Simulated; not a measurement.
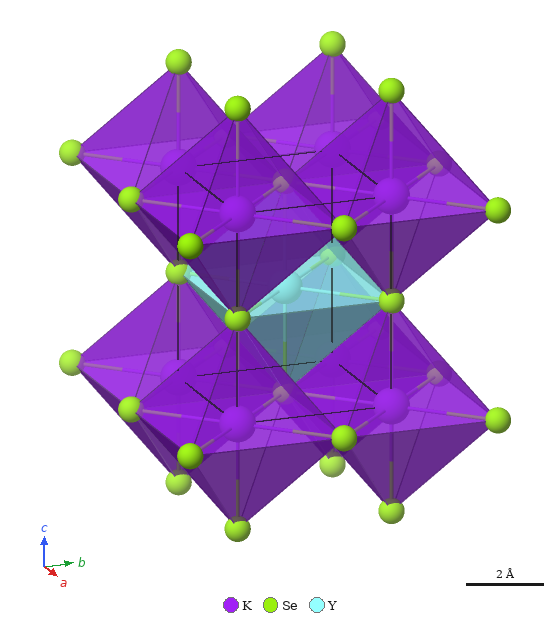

Polyhedral drawing of the structure, looking slightly off an axis. The frame is the conventional unit cell; atoms at its boundary are shown with their periodic copies. A few atoms beyond the faces are included.

KYSe₂, space group P4/mmm (No. 123), a = 4.320 Å, b = 4.320 Å, c = 5.778 Å, α = 90.00°, β = 90.00°, γ = 90.00°. Its origin is a structure type filled with these elements by a generator (whether the compound takes this form wasn't checked). The cell was then strained or its atoms displaced on purpose. It was run through an electronic-structure code as a DFT input.

This one geometry was computed with an electronic-structure code (DFT, plane waves, PAW) at three levels of theory: PBE, r2SCAN and HSE06. It was relaxed with r2SCAN and then strained.

How does the band gap change with the level of theory?

PBE: a gap of 0.28 eV, direct; r2SCAN: a gap of 0.59 eV, direct; HSE06: a gap of 1.04 eV, direct.

Collect the results in a table.

| level | cutoff (eV) | k-mesh of the run's cell | gap (eV) | pressure (GPa) |
| --- | --- | --- | --- | --- |
| PBE | 420 | 6×6×4 | 0.28 | 1.6 |
| r2SCAN | 500 | 6×6×4 | 0.59 | 1.1 |
| HSE06 | 420 | 4×4×4 | 1.04 | 0.9 |

Gaps are taken on the k-mesh, the band path or extra points of each run.

Wall time of the runs with 4 atoms in the input: PBE single point, 2 s; r2SCAN single point, 5.8 s; HSE06 single point, 63 s. They ran on 4 threads (processor not recorded). Launch command: `dft run input.yaml --threads 4 --pin off --max-ram 3686MiB --backend cpu --events-out ev --progress --plain --runs-dir out`. Each time covers all that its run computed. The program was a development build.
